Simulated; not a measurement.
## Electronic structure of CH$_{6}$OSn···NH$_{3}$ in real space

```xyz
13

Sn   -1.3463    0.5056   -0.9189
N     0.1910   -2.1653    1.3259
H    -0.7645   -0.6877   -2.0048
H    -1.6005    1.9977   -1.7242
H    -2.6858   -0.0072   -0.0005
H     0.2602   -1.1542    1.2131
O     0.0740    0.8231    0.4455
C     1.3274    1.3067   -0.0203
H     0.2507   -2.5747    0.3979
H    -0.7423   -2.3632    1.6755
H     1.8166    0.6049   -0.7125
H     1.2377    2.2803   -0.5238
H     1.9817    1.4339    0.8470
```

Core potentials replace the inner electrons of Sn.

Computed with an electronic-structure code, RKS r2SCAN-D4/def2-mTZVP.

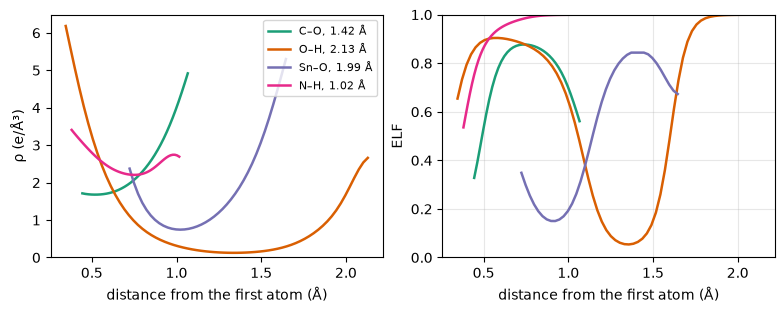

Figure 1. Electron density and ELF along straight lines between neighbouring atoms. The curves leave out the atomic cores.

Compare the contacts.

Answer. C–O (1.42 Å): ρ at the midpoint is about 1.9 e/Å³, with its minimum of 1.7 e/Å³ about 0.5 Å from C; the ELF peaks at about 0.90 between the atoms; a polar covalent bond.
O7···H6 (2.13 Å): the density falls to about 0.12 e/Å³ on the way; the ELF dips to about 0.05 between them: by its geometry a hydrogen bond between the two molecules, with no shared pair.
Sn–O (1.99 Å): ρ at the midpoint is about 0.75 e/Å³; the ELF peaks at about 0.85 in the valence shell of O, 0.6 Å from its nucleus, and drops to about 0.15 between the two atoms.
N–H (1.02 Å): the density is about 2.8 e/Å³ at the midpoint; the ELF climbs to about 1 towards the hydrogen, as it does in any bond to H (an ordinary covalent bond to hydrogen).

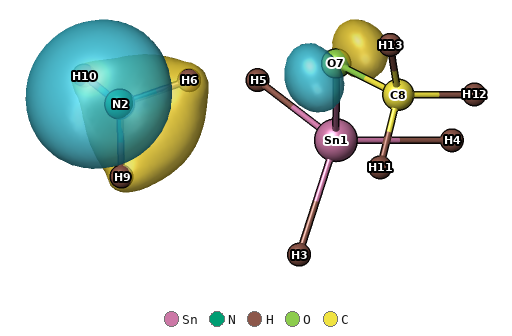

Figure 2. The HOMO at ±0.15 Å⁻³ᐟ² (yellow and cyan are the two phases), seen from one side.

Where does this orbital lie, and at what energy?

Answer. By Hirshfeld shares it lies mainly on N2 (about 75 %) and O7 (about 5 %); largely a lone pair of N2. Its energy is −5.87 eV.

Cost: the r2SCAN-D4/def2-mTZVP relaxation behind this (13 atoms in its input) took 49 s of wall time on 4 threads of Arm Neoverse N1, with a peak memory of 0.2 GiB. Launch command: `dft run input.yaml --threads 4 --pin off --max-ram 5120MiB --backend cpu --events-out ev --progress --plain --runs-dir out`. The host was shared, and the program was a development build.
